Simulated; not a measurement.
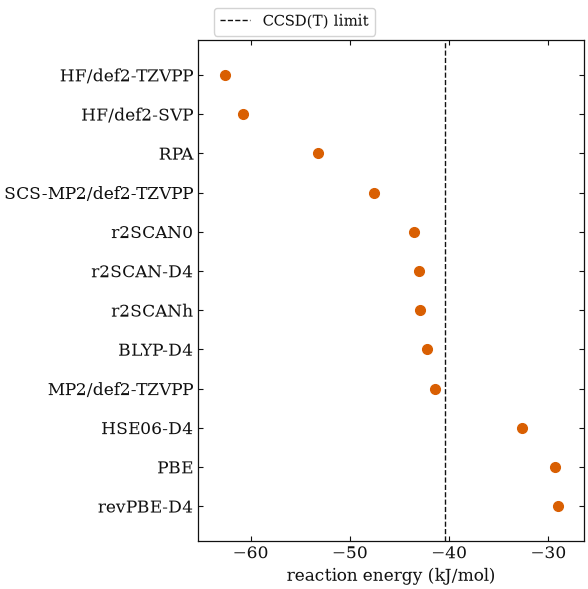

Electronic reaction energy of SiICl₂F (F[Si](Cl)(Cl)I) + CH₄O (CO) → CH₃Cl₂FOSi (CO[Si](F)(Cl)Cl) + HI (I) (SMILES in brackets) at several levels (functionals in def2-TZVPP unless a basis is named), isolated molecules at PBE0-D4 triple-zeta geometries, minima by their frequencies, no zero-point or thermal terms. The line is frozen-core CCSD(T) at the basis limit (MP2 extrapolated from triple and quadruple zeta, plus CCSD(T) less MP2 in a smaller set). RPA holds a correlation term that converges slowly with the basis, so part of the distance to the limit is basis error. No dispersion term is added to r2SCAN0, r2SCANh and PBE. The distance of HF/def2-SVP, SCS-MP2/def2-TZVPP and MP2/def2-TZVPP to the limit includes basis error. Core potentials past Kr. The limit lies 11.0 kJ/mol from CCSD(T)/def2-TZVPP, so the line itself is uncertain by a part of that.

What do zero-point energy and temperature add?

Answer. Zero-point change −10.7 kJ/mol; at 298.15 K and 1 bar the CCSD(T) limit plus thermal terms gives an enthalpy of reaction of −49.6 and a free energy of −45.8 kJ/mol (harmonic PBE0-D4 modes, ideal gas).

Which level comes closest to the line (CCSD(T) limit), and which misses most?

Answer. Closest MP2/def2-TZVPP (−41.5 kJ/mol), against −40.4 kJ/mol; farthest HF/def2-TZVPP (−62.6 kJ/mol).

Known limits of this run: outer-core shells are correlated without core-valence functions, which makes the correlated values less sure; spin-orbit coupling is left out, and with I it can shift these values; one conformer of each flexible molecule.
